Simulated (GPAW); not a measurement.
# Where the electrons go in CrPbO₃

CrPbO₃ (space group Pm3̄m, No. 221), a = 3.891 Å. The map shows the electron density less that of free, spherical, neutral atoms set at the same places, in a plane through a Cr atom and its nearest O neighbour. It comes from a PBE density from GPAW (a 550 eV cutoff and 5 × 5 × 5 k-points). The cell and the atoms were relaxed with PBE first. The run is spin-polarised and started ferromagnetic. Green marks more electrons than in the free atoms, pink fewer; grey discs hide the 0.65 Å about each nucleus in or near the plane.

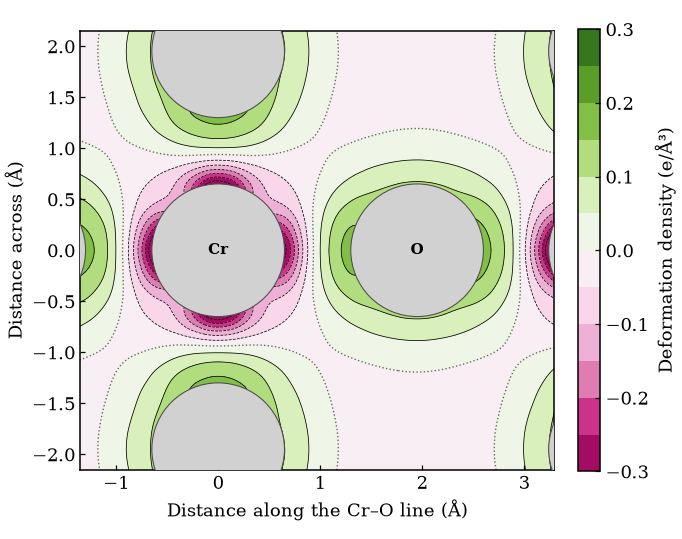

Cr and O are 1.95 Å apart. Halfway between them the deformation density is 0.042 e/Å³. Counted over the region closer to an atom than to any other, the charges are O −0.34 e, Pb +0.45 e and Cr +0.56 e (positive where electrons were lost).

Values given without a source come from calculations.

The run (GPAW, SCF and density, PBE, spin-polarised, CrPbO3, 5 atoms, k-mesh 5×5×5, cutoff 550 eV) took 18 s on 4 MPI ranks of Intel Xeon Platinum 8488C (Sapphire Rapids), shared host.
